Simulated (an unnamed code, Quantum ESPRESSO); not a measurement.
# Charging V(110), 5 layers, part 2 of 7

Wanted: the capacitance of V(110), 5 layers by the effective screening medium.

Quantum ESPRESSO 7.5; plane-wave DFT, LDA, GBRV ultrasoft pseudopotentials; geometry by the unnamed code with PAW datasets.

So far. Step 2 (Relaxation with the unnamed code): The relaxation lowers the energy by 11 meV an atom. Held were the atoms numbered 1, 2 and 3; the forces quoted are those on the free ones.

## Step 3: Ground state: charge -0.0193 e

ESM with bc3 puts vacuum below and a metal electrode at the cell's upper end, z = c/2, which holds the counter charge and sets the zero of potential. tot_charge counts missing electrons, so a negative value adds electrons. The energies and forces that the log prints for charged cells are not used here.

Level of this step: plane-wave DFT, LDA, GBRV ultrasoft pseudopotentials (Quantum ESPRESSO 7.5).

Contents of q0.in:

```
&control
  prefix = 'q0'
  outdir = './out'
  pseudo_dir = './pseudo'
  calculation = 'scf'
  tprnfor = .true.
/
&system
  ibrav = 0
  nat = 5
  ntyp = 1
  ecutwfc = 40
  ecutrho = 200
  occupations = 'smearing'
  smearing = 'mv'
  degauss = 0.02
  assume_isolated = 'esm'
  esm_bc = 'bc3'
  tot_charge = -0.0193
/
&electrons
  conv_thr = 1e-08
  mixing_beta = 0.4
  electron_maxstep = 120
  mixing_mode = 'local-TF'
/
ATOMIC_SPECIES
  V   50.9415  v_lda_v1.4.uspp.F.UPF
CELL_PARAMETERS angstrom
  2.13546247920000 -1.51000000000000 0.00000000000000
  2.13546247920000 1.51000000000000 0.00000000000000
  0.00000000000000 0.00000000000000 23.54184991670000
ATOMIC_POSITIONS crystal
  V   0.000000000000 0.000000000000 -0.113644579294
  V   0.500000000000 0.500000000000 -0.022935374694
  V   0.000000000000 0.000000000000 0.067773829806
  V   0.500000000000 0.500000000000 0.157086141616
  V   0.000000000000 -0.000000000000 0.241077215668
K_POINTS automatic
  12 12 1 0 0 0
```

Command:

```console
$ OMP_NUM_THREADS=1 mpirun -n 4 pw.x -nk 4 -in q0.in > q0.out
```

The program printed:

```text
Program PWSCF v.7.5 starts
[citation notice left out]

     Parallel version (MPI & OpenMP), running on       4 processor cores
     Number of MPI processes:                 4
     Threads/MPI process:                     1

     MPI processes distributed on     1 nodes
[...]
Current dimensions of program PWSCF are:
     Max number of different atomic species (ntypx) = 10
     Max number of k-points (npk) =  40000
     Max angular momentum in pseudopotentials (lmaxx) =  4
     Message from routine setup:
     using ibrav=0 with symmetry is DISCOURAGED, use correct ibrav instead

     K-points division:     npool     =       4
     Subspace diagonalization in iterative solution of the eigenvalue problem:
     a serial algorithm will be used

     G-vector sticks info
     --------------------
     sticks:   dense  smooth     PW     G-vecs:    dense   smooth      PW
     Sum         367     283     99                48823    34825    6865

     Using Slab Decomposition

     bravais-lattice index     =            0
     lattice parameter (alat)  =       4.9424  a.u.
     unit-cell volume          =    1024.5569 (a.u.)^3
     number of atoms/cell      =            5
     number of atomic types    =            1
     number of electrons       =        65.02
     number of Kohn-Sham states=           39
     kinetic-energy cutoff     =      40.0000  Ry
     charge density cutoff     =     200.0000  Ry
     scf convergence threshold =      1.0E-08
     mixing beta               =       0.4000
     number of iterations used =            8  local-TF  mixing
     Exchange-correlation=  SLA  PZ   NOGX NOGC
                           (   1   1   0   0   0   0   0)

     Effective Screening Medium Method
     =================================
     Boundary Conditions: Vacuum-Slab-Metal
     total charge in unit cell        =  -0.0193
     grid points for fit at edges     =        4

     celldm(1)=   4.942384  celldm(2)=   0.000000  celldm(3)=   0.000000
     celldm(4)=   0.000000  celldm(5)=   0.000000  celldm(6)=   0.000000

     crystal axes: (cart. coord. in units of alat)
               a(1) = (   0.816497  -0.577350   0.000000 )
               a(2) = (   0.816497   0.577350   0.000000 )
               a(3) = (   0.000000   0.000000   9.001254 )

     reciprocal axes: (cart. coord. in units 2 pi/alat)
               b(1) = (  0.612372 -0.866025  0.000000 )
               b(2) = (  0.612372  0.866025 -0.000000 )
               b(3) = ( -0.000000  0.000000  0.111096 )

     PseudoPot. # 1 for V  read from file:
     ./pseudo/v_lda_v1.4.uspp.F.UPF
     Pseudo is Ultrasoft + core correction, Zval = 13.0
     Generated by new atomic code, or converted to UPF format
     Using radial grid of  853 points,  6 beta functions with:
                l(1) =   0
                l(2) =   0
                l(3) =   1
                l(4) =   1
                l(5) =   2
                l(6) =   2
     Q(r) pseudized with  8 coefficients,  rinner =    1.100   1.100   1.100
                                                       1.100   1.100

     atomic species   valence    mass     pseudopotential
     V                13.00    50.94150     V ( 1.00)

      4 Sym. Ops. (no inversion) found

   Cartesian axes

     site n.     atom                  positions (alat units)
         1        V      tau(   1) = (   0.0000000   0.0000000  -1.0229437  )
         2        V      tau(   2) = (   0.8164966   0.0000000  -0.2064471  )
         3        V      tau(   3) = (   0.0000000   0.0000000   0.6100494  )
         4        V      tau(   4) = (   0.8164966   0.0000000   1.4139722  )
         5        V      tau(   5) = (   0.0000000   0.0000000   2.1699972  )

     number of k points=    43  Marzari-Vanderbilt smearing, width (Ry)=  0.0200
                       cart. coord. in units 2pi/alat
        k(    1) = (   0.0000000   0.0000000   0.0000000), wk =   0.0138889
        k(    2) = (   0.0510310   0.0721688   0.0000000), wk =   0.0555556
        k(    3) = (   0.1020621   0.1443376   0.0000000), wk =   0.0555556
        k(    4) = (   0.1530931   0.2165064   0.0000000), wk =   0.0555556
        k(    5) = (   0.2041241   0.2886751   0.0000000), wk =   0.0555556
        k(    6) = (   0.2551552   0.3608439   0.0000000), wk =   0.0555556
        k(    7) = (  -0.3061862  -0.4330127   0.0000000), wk =   0.0277778
        k(    8) = (   0.1020621  -0.0000000   0.0000000), wk =   0.0277778
        k(    9) = (   0.1530931   0.0721688   0.0000000), wk =   0.0555556
        k(   10) = (   0.2041241   0.1443376   0.0000000), wk =   0.0555556
[...]
k(   43) = (  -0.6123724   0.0000000   0.0000000), wk =   0.0138889

     Dense  grid:    48823 G-vectors     FFT dimensions: (  24,  24, 216)

     Smooth grid:    34825 G-vectors     FFT dimensions: (  20,  20, 180)

     Check: negative core charge=   -0.000004

     Initial potential from superposition of free atoms

     starting charge      64.9949, renormalised to      65.0193

     negative rho (up, down):  4.446E-03 0.000E+00
     Starting wfcs are   50 randomized atomic wfcs

     Self-consistent Calculation

     iteration #  1     ecut=    40.00 Ry     beta= 0.40
     Davidson diagonalization with overlap
     ethr =  1.00E-02,  avg # of iterations =  1.7

     negative rho (up, down):  4.818E-03 0.000E+00

     total energy              =    -724.34629279 Ry
     estimated scf accuracy    <      29.65184506 Ry

     iteration #  2     ecut=    40.00 Ry     beta= 0.40
[...]
negative rho (up, down):  4.741E-03 0.000E+00

[...]
total energy              =    -724.74140951 Ry
     estimated scf accuracy    <       2.59198239 Ry

     iteration #  3     ecut=    40.00 Ry     beta= 0.40
[...]
negative rho (up, down):  5.060E-03 0.000E+00

[...]
total energy              =    -725.06546388 Ry
     estimated scf accuracy    <       1.85083186 Ry

     iteration #  4     ecut=    40.00 Ry     beta= 0.40
[...]
negative rho (up, down):  5.183E-03 0.000E+00

[...]
total energy              =    -725.12111556 Ry
     estimated scf accuracy    <       0.73095847 Ry

[...]
negative rho (up, down):  3.687E-03 0.000E+00

[...]
total energy              =    -725.89666035 Ry
     estimated scf accuracy    <      31.90788106 Ry

     iteration # 11     ecut=    40.00 Ry     beta= 0.40
[...]
negative rho (up, down):  4.306E-03 0.000E+00

[...]
total energy              =    -725.68690891 Ry
     estimated scf accuracy    <      12.35437892 Ry

     iteration # 12     ecut=    40.00 Ry     beta= 0.40
[...]
negative rho (up, down):  4.683E-03 0.000E+00

[...]
total energy              =    -726.01812830 Ry
     estimated scf accuracy    <      13.01005208 Ry

[... 28 further iterations ...]
     iteration # 41     ecut=    40.00 Ry     beta= 0.40
[...]
negative rho (up, down):  6.160E-03 0.000E+00

[...]
total energy              =    -725.21920472 Ry
     estimated scf accuracy    <       0.00120844 Ry

     iteration # 42     ecut=    40.00 Ry     beta= 0.40
[...]
negative rho (up, down):  6.234E-03 0.000E+00

[...]
total energy              =    -725.21891401 Ry
     estimated scf accuracy    <       0.00025484 Ry

     iteration # 43     ecut=    40.00 Ry     beta= 0.40
[...]
negative rho (up, down):  6.229E-03 0.000E+00

[...]
total energy              =    -725.21883011 Ry
     estimated scf accuracy    <       0.00000416 Ry

     iteration # 44     ecut=    40.00 Ry     beta= 0.40
[...]
c_bands:  1 eigenvalues not converged
     c_bands:  2 eigenvalues not converged
     c_bands:  3 eigenvalues not converged
     c_bands:  1 eigenvalues not converged
     c_bands:  2 eigenvalues not converged
     c_bands:  1 eigenvalues not converged
[...]
negative rho (up, down):  6.238E-03 0.000E+00

[...]
total energy              =    -725.21895304 Ry
     estimated scf accuracy    <       0.00001319 Ry

     iteration # 45     ecut=    40.00 Ry     beta= 0.40
[...]
c_bands:  1 eigenvalues not converged
[...]
negative rho (up, down):  6.255E-03 0.000E+00

[...]
total energy              =    -725.21870885 Ry
     estimated scf accuracy    <       0.00001836 Ry

     iteration # 46     ecut=    40.00 Ry     beta= 0.40
[...]
negative rho (up, down):  6.271E-03 0.000E+00

[...]
total energy              =    -725.21873129 Ry
     estimated scf accuracy    <       0.00000488 Ry

     iteration # 47     ecut=    40.00 Ry     beta= 0.40
[...]
negative rho (up, down):  6.282E-03 0.000E+00

[...]
total energy              =    -725.21865089 Ry
     estimated scf accuracy    <       0.00000586 Ry

     iteration # 48     ecut=    40.00 Ry     beta= 0.40
[...]
negative rho (up, down):  6.284E-03 0.000E+00

[...]
total energy              =    -725.21867023 Ry
     estimated scf accuracy    <       0.00000059 Ry

     iteration # 49     ecut=    40.00 Ry     beta= 0.40
[...]
c_bands:  2 eigenvalues not converged
[...]
negative rho (up, down):  6.283E-03 0.000E+00

[...]
total energy              =    -725.21867046 Ry
     estimated scf accuracy    <       0.00000011 Ry

     iteration # 50     ecut=    40.00 Ry     beta= 0.40
[...]
c_bands:  2 eigenvalues not converged
[...]
negative rho (up, down):  6.282E-03 0.000E+00

[...]
End of self-consistent calculation

          k = 0.0000 0.0000 0.0000 (  4305 PWs)   bands (ev):

   -66.0295 -66.0054 -65.8917 -65.8176 -65.7367 -40.4881 -40.3924 -40.1403
   -39.9200 -39.9115 -39.8564 -39.7734 -39.7273 -39.7091 -39.6680 -39.6288
   -39.6245 -39.5898 -39.5669 -39.5598  -9.0325  -8.2640  -7.1550  -6.3142
    -5.9999  -3.9760  -3.7273  -3.3070  -3.2295  -3.1094  -2.8567  -2.5917
    -2.4967  -2.4871  -2.4023  -2.1196  -1.8322  -1.3220  -0.8808

          k = 0.0510 0.0722 0.0000 (  4323 PWs)   bands (ev):

   -66.0223 -65.9969 -65.8844 -65.8123 -65.7334 -40.4723 -40.3852 -40.1510
   -39.9587 -39.9270 -39.8664 -39.7737 -39.7493 -39.7334 -39.7015 -39.6480
   -39.6171 -39.6114 -39.5894 -39.5699  -8.8295  -8.0702  -6.9692  -6.1308
    -5.8287  -3.9551  -3.7127  -3.3020  -3.2745  -3.1403  -2.8561  -2.7312
    -2.5960  -2.4404  -2.3518  -2.2903  -1.7641  -1.6944  -0.9465

          k = 0.1021 0.1443 0.0000 (  4328 PWs)   bands (ev):

   -66.0024 -65.9736 -65.8641 -65.7980 -65.7247 -40.4298 -40.3673 -40.1895
   -40.0580 -39.9912 -39.9187 -39.8283 -39.7955 -39.7774 -39.7547 -39.6964
   -39.6718 -39.6354 -39.6002 -39.5759  -8.2525  -7.5323  -6.4753  -5.6448
    -5.3641  -3.9546  -3.7428  -3.3875  -3.3264  -3.2750  -3.0387  -2.8898
    -2.8198  -2.7746  -2.4658  -2.0515  -2.0246  -1.3638  -0.9503

          k = 0.1531 0.2165 0.0000 (  4316 PWs)   bands (ev):

   -65.9752 -65.9411 -65.8354 -65.7781 -65.7145 -40.3870 -40.3476 -40.2669
   -40.1933 -40.1039 -40.0251 -39.9458 -39.8629 -39.8088 -39.7896 -39.7529
   -39.6851 -39.6666 -39.5976 -39.5782  -7.4023  -6.8003  -5.9120  -5.1467
    -4.7918  -4.0311  -3.8333  -3.5034  -3.3560  -3.3013  -3.2308  -3.1998
    -3.0577  -2.9996  -2.9414  -1.5235  -1.4646  -1.0229  -0.9543

          k = 0.2041 0.2887 0.0000 (  4340 PWs)   bands (ev):

   -65.9477 -65.9078 -65.8052 -65.7569 -65.7075 -40.4128 -40.3769 -40.3529
   -40.3135 -40.1765 -40.1556 -40.0256 -39.9111 -39.8414 -39.8251 -39.7775
   -39.6997 -39.6754 -39.5962 -39.5796  -6.4778  -6.1652  -5.6447  -5.1008
    -4.6081  -3.9077  -3.8118  -3.6880  -3.5468  -3.5275  -3.2738  -3.1606
    -2.9625  -2.8165  -2.6250  -0.9841  -0.9183  -0.8230  -0.6401

          k = 0.2552 0.3608 0.0000 (  4367 PWs)   bands (ev):

   -65.9275 -65.8830 -65.7819 -65.7378 -65.7074 -40.4879 -40.4556 -40.4374
   -40.3802 -40.2828 -40.1291 -40.0338 -39.9355 -39.8767 -39.8599 -39.7897
   -39.7137 -39.6733 -39.5933 -39.5820  -5.9022  -5.8249  -5.5717  -5.2338
    -4.7748  -3.9104  -3.8517  -3.7978  -3.7603  -3.7328  -3.2323  -2.9375
    -2.5272  -2.1406  -1.6531  -0.8759  -0.7382  -0.5866  -0.5537

[...]
the Fermi energy is    -2.7977 ev

!    total energy              =    -725.21867513 Ry
     estimated scf accuracy    <          7.5E-09 Ry
     smearing contrib. (-TS)   =       0.00248145 Ry
     internal energy E=F+TS    =    -725.22115658 Ry

     The total energy is F=E-TS. E is the sum of the following terms:
     one-electron contribution =  -74291.77695933 Ry
     hartree contribution      =   37130.35586796 Ry
     xc contribution           =     -96.78629839 Ry
     ewald contribution        =   36532.98623318 Ry

     convergence has been achieved in  50 iterations

     negative rho (up, down):  6.282E-03 0.000E+00

     Forces acting on atoms (cartesian axes, Ry/au):

     atom    1 type  1   force =     0.00000000    0.00000000    0.04216534
     atom    2 type  1   force =     0.00000000    0.00000000   -0.01302106
     atom    3 type  1   force =     0.00000000    0.00000000   -0.00710610
     atom    4 type  1   force =     0.00000000    0.00000000    0.00239328
     atom    5 type  1   force =     0.00000000    0.00000000   -0.02428578

     Total force =     0.050926     Total SCF correction =     0.000341

[...]
=------------------------------------------------------------------------------=
   JOB DONE.
=------------------------------------------------------------------------------=
[...]
```

Hardware: 4 MPI ranks of Arm Neoverse V2, shared host.

Read from the output:

| Property | Result |
| --- | --- |
| Fermi energy | -2.798 eV |
| vacuum line at the lower end of the cell, over the Fermi level | 5.033 eV |
| slope of the potential above | -0.5429 eV/Å |
| vacuum line at the upper end of the cell, over the Fermi level | 2.796 eV |

The potential energy, planar mean oscillates, so the rows of the table below give means over windows of 2.12 Å about each position, cut where the curve ends. Its maxima inside the range that stand out by 2 % of the span (Å: eV): -1.6: -0.685, 0.5: -0.662, 2.6: -0.986, 4.7: -2.05, 8.2: 4.49. Its minima: -2.7: -20.4, -0.5: -20.3, 1.6: -20.1, 3.7: -20.3, 5.7: -20.5.

Electrostatic potential energy of an electron; zero at the Fermi level. The potential energy, planar mean by z; means over each step:

```csv
z (Å),"potential energy, planar mean (eV)"
-10.71,5.03
-8.59,5.03
-6.47,5.01
-4.35,2.46
-2.23,-9.83
-0.11,-9.66
2.01,-9.78
4.13,-10.5
6.25,-8.13
8.37,4.29
10.49,3.49
```

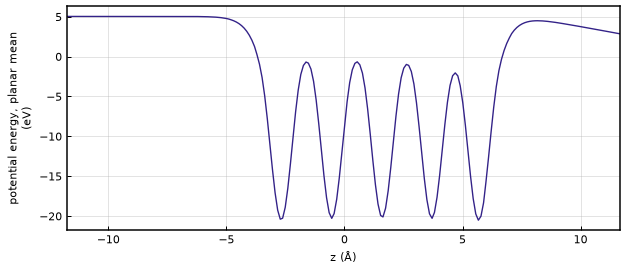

Potential energy, planar mean against z.

The run needed 50 iterations to bring the estimated error under 1e-08 Ry.

Inside the slab this potential holds the local part of the pseudopotentials, which can be repulsive at the nuclei; only its value in the vacuum has a meaning of its own.

Gauss's law asks for a slope of 180.95 q/A = -0.542 eV/Å in the gap; the run gives -0.543.

(Continued in part 3 of 7.)

[Logs are printed without paths, hosts, clocks, repeated set-up lines and the standing remarks that a program may print on its own settings, such as how far it seeks lower states.]

[Hosts, paths, dates, database ids (printed as entryN), source tags and the programs' standing remarks are cut or masked in the printed files.]

[Maps of the electrostatic potential energy from the unnamed code leave out the sawtooth potential of an applied field or a dipole correction, so their vacuum need not be flat; planar profiles and work functions include it.]
